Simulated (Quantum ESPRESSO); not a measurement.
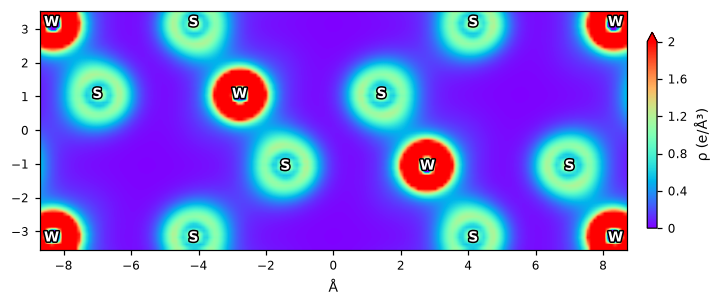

*WS2. Valence pseudo-density on the (110) plane of the conventional cell.*

Space group R-3m; a generated structure, not necessarily the stable one; not relaxed (largest force 0.6 eV/Å); computed pressure about −13 GPa in this cell.

The calculation used Quantum ESPRESSO Kohn-Sham DFT of a periodic cell, PBE, DFT+U, GBRV 1.5 PBE (Quantum ESPRESSO).

Core electrons are replaced by pseudopotentials, and the valence fields are smoothed inside the atomic spheres.

Input file:

```
&CONTROL
  calculation = 'scf'
  prefix = 'pwscf'
  outdir = './tmp'
  pseudo_dir = './pseudo'
  tprnfor = .true.
  tstress = .true.
  disk_io = 'low'
/
&SYSTEM
  ibrav = 0
  nat = 3
  ntyp = 2
  ecutwfc = 45
  ecutrho = 360
  nbnd = 23
  occupations = 'smearing'
  smearing = 'gaussian'
  degauss = 0.00367493
/
&ELECTRONS
  conv_thr = 1.2d-07
  electron_maxstep = 120
  mixing_beta = 0.3
  mixing_ndim = 12
/
ATOMIC_SPECIES
W    183.8400 w_pbe_v1.2.uspp.F.UPF
S     32.0600 s_pbe_v1.4.uspp.F.UPF
CELL_PARAMETERS angstrom
   1.8439358300    1.0645968500    5.5749124800
  -1.8439358300    1.0645968500    5.5749124800
   0.0000000000   -2.1291937000    5.5749124800
ATOMIC_POSITIONS crystal
W      0.0000000000    0.0000000000    0.0000000000
S      0.2520000000    0.2520000000    0.2520000000
S      0.7480000000    0.7480000000    0.7480000000
K_POINTS automatic
5 5 5 0 0 0
HUBBARD {ortho-atomic}
U W-5d 3.0
```

Launched as:

```sh
OMP_NUM_THREADS=1 pw.x -in pw.in > pw.out
OMP_NUM_THREADS=1 pp.x -in pp_density.in > pp_density.out
OMP_NUM_THREADS=1 pp.x -in pp_potential.in > pp_potential.out
```

Below, planes, directions and counts refer to the conventional cell (a = 3.69 Å, b = 3.69 Å, c = 16.72 Å, α = 90.00°, β = 90.00°, γ = 120.00°).

Question: What does the map show?

Answer: The section cuts through W and S sites. W–S (2.53 Å): ρ at the midpoint is about 0.5 e/Å³. Between the atoms the lowest density in this plane is 0.007 e/Å³.

The PBE+U single point behind this (3 atoms in its input) took 69 s of wall time on one thread of Arm Neoverse V1. The host was shared with other jobs. Quantum ESPRESSO was version 7.5.
